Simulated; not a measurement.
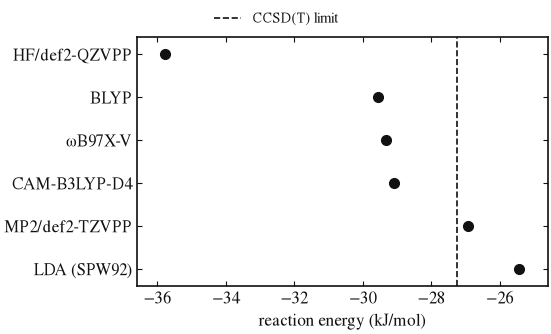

Electronic reaction energy of CH₅BOSe (CB(O)[SeH]) + HBr (Br) → CH₄BBrO (CB(O)Br) + H₂Se ([SeH2]) (SMILES in brackets) at several levels (functionals in def2-TZVPP unless a basis is named), isolated molecules at PBE0-D4 triple-zeta geometries, minima by their frequencies, no zero-point or thermal terms. The line is frozen-core CCSD(T) at the basis limit (MP2 extrapolated from triple and quadruple zeta, plus CCSD(T) less MP2 in a smaller set). No dispersion term is added to BLYP. The distance of MP2/def2-TZVPP to the limit includes basis error.

Q: Which level comes closest to the line (CCSD(T) limit), and which misses most?

A: Closest MP2/def2-TZVPP (−26.9 kJ/mol), against −27.3 kJ/mol; farthest HF/def2-QZVPP (−35.8 kJ/mol).

Q: What do zero-point energy and temperature add?

A: Zero-point change 0.2 kJ/mol; at 298.15 K and 1 bar the CCSD(T) limit plus thermal terms gives an enthalpy of reaction of −27.4 and a free energy of −29.4 kJ/mol (harmonic PBE0-D4 modes, ideal gas).

Note: no scalar relativity up to krypton; outer-core shells are correlated without core-valence functions, which makes the correlated values less sure.
